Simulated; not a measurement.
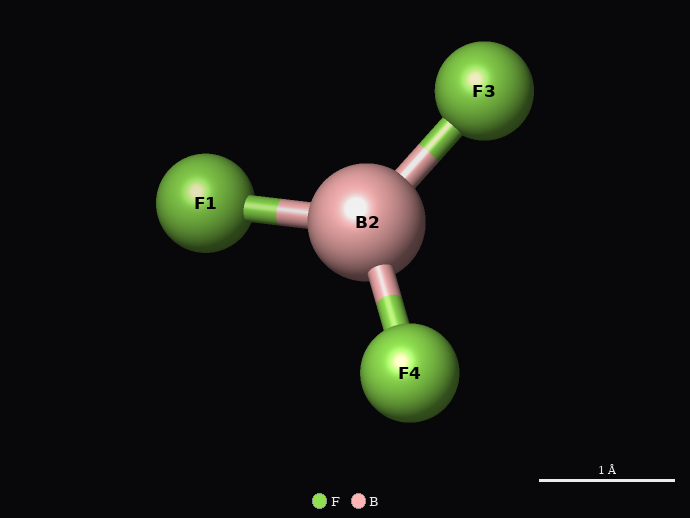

Atoms carry their numbers in the input. The computed structure is the end point of a PBE0-D4/def2-TZVP optimisation. No frequency run is at hand to confirm it as a minimum.

Question: What is the geometry at B2?

Answer: B2 has 3 neighbours (F1 at 1.31, F3 at 1.31, F4 at 1.31 Å); the arrangement is trigonal planar.

A run of the PBE-D4/def2-TZVPPD calculation behind this (4 atoms in its input) took 0.35 s on 4 threads of AMD EPYC 9R45. The host was shared, so the time is rough. The program was a development build.
